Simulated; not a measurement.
**Single-point calculation of VF3 (part 1 of 4)**

System: VF3 (slab, 8 atoms in the cell).
Method: DFT, PBE, plane waves, PAW, Ueff = 1.65 eV on V d, spin-polarised.

The structure is a generated slab. Figures and captions count atoms from 1; the log counts them from 0 in places.

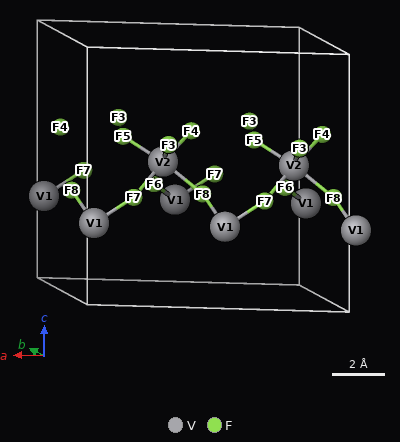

Figure 1. The structure (ball-and-stick view of the 2 × 1 repeat of the cell, with the vacuum cut short, seen slightly off an axis; atoms are numbered from 1 in the order of the input). Near neighbours in the crystal (not all of them lie inside the picture): V has 3 F at 1.83 to 1.86 Å; V has 6 F at 1.83 to 1.98 Å; F has 1 V at 1.83 to 1.84 Å; F has 2 V at 1.83 to 1.98 Å.

## Key numbers

- outcome: converged
- electrons treated: 68
- free energy: −10670.0003 eV
- Fermi energy: −3.102 eV
- net moment of the cell: 2.01 μB
- integrated absolute moment: 4.16 μB
- largest force (length of the vector): 7.718 eV/Å
- hardware: 1 thread of AMD EPYC (Zen 5), 176 GiB of memory available, shared host
- wall time: 81 s
- peak memory: 0.73 GiB

Settings chosen away from the usual ones: scf.algorithm set to density_mixing; basis.ecutwfc set to 300 eV (from 420). These settings are looser than, or depart from, a standard set-up, so the numbers are not reference values for this system. The electronic state found may not be the lowest one. The program warns: the cutoff is below the recommended one; another magnetic order may lie lower; the state was not tested for a lower one; the exchange-correlation potential is rough where the density is thin.

## Input file
```yaml
crystal:
  lattice:
    - [5.085139, 0.0, 0.0]
    - [2.486573, -4.345494, 0.0]
    - [0.0, 0.0, 20.18632132]
  atoms:
    - { symbol: V, position: [0.966966, 0.951831, 0.42107722], spin: 1.8 }
    - { symbol: V, position: [0.31068, 0.292668, 0.52788639], spin: -0.8 }
    - { symbol: F, position: [0.396796, 0.953724, 0.57892278] }
    - { symbol: F, position: [0.985392, 0.575155, 0.57587278] }
    - { symbol: F, position: [0.59106, 0.353865, 0.57235265] }
    - { symbol: F, position: [0.25366, 0.617201, 0.46804142] }
    - { symbol: F, position: [0.641418, 0.009122, 0.47067882] }
    - { symbol: F, position: [0.03134, 0.228886, 0.47021661] }
kpoints:
  mp_grid: { grid: [4, 4, 1], shift: [0.0, 0.0, 0.0] }
magnetization:
  spin_polarized: true
scf:
  occupations: { method: gaussian, width: 0.0164 }
  algorithm: density_mixing
hamiltonian:
  pseudopotentials: { kind: paw }
  xc: pbe
  hubbard:
    projectors: all-electron-ortho-atomic
    sites: [{ species: V, l: d, u_eff: 1.65 }]
efield:
  axis: 3
  dipole_correction: true
basis:
  ecutwfc: "300 eV"
output:
  forces: true
  stress: true
  eigenvalues: true
  write_density: true
  write_potential: true
  elf: true
  volumetric_format: npy
```

Launch command:
```bash
dft run input.yaml --threads 1 --pin off --max-ram 2560MiB --backend cpu --events-out ev --progress --plain --runs-dir out
```

## What the program printed
```
Warning: basis.ecutwfc = 300 eV is below the records' recommended 420 eV, and the density's cutoff is lower with it unless basis.ecutrho_ratio is high enough to keep the records' density cutoff: compare with a run at a higher cutoff
V: projections on atomic orbitals take those of the free atom [Ne] 3s2 3p6 3d3 4s2, of charge +0.00 (hamiltonian.pseudopotentials.projection_atoms); the dataset's partial waves leave at most 5.8e-7 of an orbital's norm unspanned inside its sphere
F: projections on atomic orbitals take those of the free atom [He] 2s2 2p5, of charge +0.00 (hamiltonian.pseudopotentials.projection_atoms); the dataset's partial waves leave at most 1.6e-8 of an orbital's norm unspanned inside its sphere
Engine: dft, x86_64-unknown-linux-gnu
Pseudopotentials: kind: paw
Pseudopotential: V, paw, valence charge 13, recommended cutoff 420 eV (normal), V.paw
Pseudopotential: F, paw, valence charge 7, recommended cutoff 420 eV (normal), F.paw
Functional definition: PBE
  parameter kappa = 0.804
  parameter beta = 0.06672455060314922
  exchange = pbe_x(kappa = kappa, mu = beta*pi^2/3)
  correlation = pbe_c(beta = beta)
Crystal: 8 atoms, lattice volume = 446.066 Å³
Basis set: ecut = 300 eV, 5247 PW (Γ), exchange–correlation on 60×60×240 points (8 copies of the dense FFT grid, shifted against one another)
Bands: 44, of which v1, the nominal top of the filled ones, is band 34 counted from 1 (33 counted from 0)
Symmetry: 1 space group operations
k-points: 10 of 16 (time reversal used)
Non-local potential: V, projectors of the file, l = 0: 3, l = 1: 2, l = 2: 3, l = 3: 1
Non-local potential: F, projectors of the file, l = 0: 2, l = 1: 2, l = 2: 1
PAW form: soft (Blöchl's): semilocal exchange-correlation on the pseudo side does not see the compensation charge
PAW one-centre angular grid: V, 590 points (default); XC on 64 Gauss nodes
PAW one-centre angular grid: F, 110 points (default); XC on 64 Gauss nodes
Initial density: superposition of atomic densities (neutral atoms: chi_scale 0, normalization atom)
Starting moments: Σ|m| = 2.6 μB on 2 of 8 sites
Initial wavefunctions: pseudopotential atomic-orbital guess
Functional: x = pbe(κ = 0.804, μ = 0.2195149727645171), c = pbe(β = 0.06672455060314922)
```
